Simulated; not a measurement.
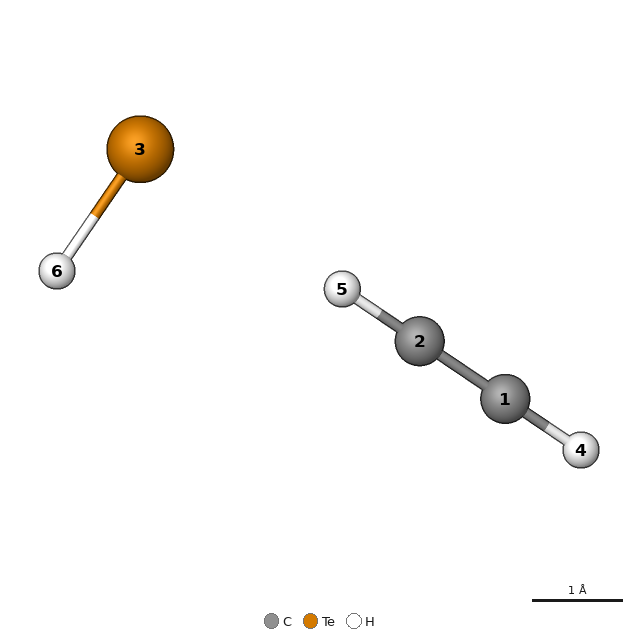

Numbered structure. State: charge −1, singlet. Computed geometry: PBE0-D4/def2-TZVPD optimisation. No frequency run is at hand to confirm it as a minimum.

What are the angles C2–C1–H4, C1–C2–H5?

```
   angle  degrees
C2–C1–H4    180.0
C1–C2–H5    180.0
```

The PBE0-D4/def2-TZVPD run behind this (6 atoms in its input) took 27 s of wall time on 2 threads of Arm Neoverse V2. The host was shared with other jobs. The program was a development build.
